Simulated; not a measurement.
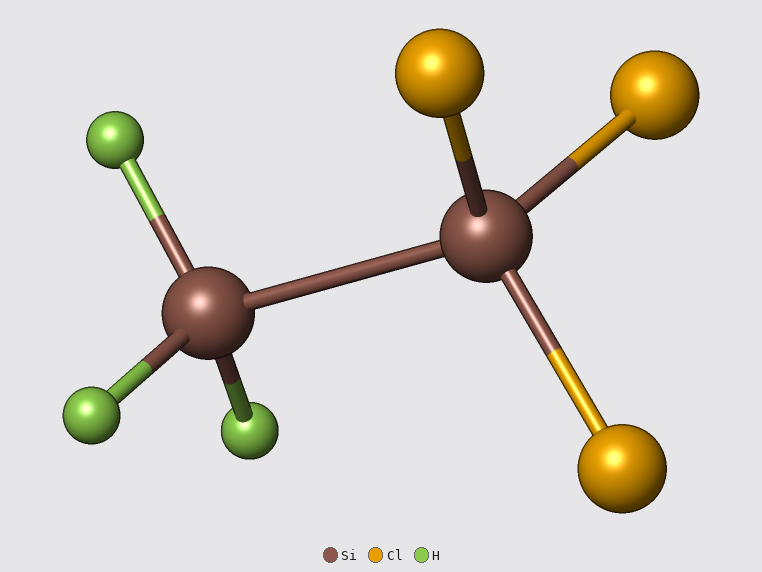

Harmonic vibrations computed with RKS PBE0-D4/def2-TZVP at a stationary point of the same level.

> Minimum or transition state?

A minimum: no imaginary frequency, and the lowest mode lies at 100 cm⁻¹.

> How many vibrational modes are there, and where do they lie?

18 modes: 100, 100, 106, 177, 177, 200, 366, 505, 505, 561, 598, 598, 863, 930, 930, 2230, 2248, 2248 cm⁻¹.

The PBE0-D4/def2-TZVP vibrational analysis behind this (8 atoms in its input) took 1.7 min of wall time on one NVIDIA H100 GPU, with 4 threads of AMD EPYC 7R13. The host and GPU were shared, and the program was a development build.
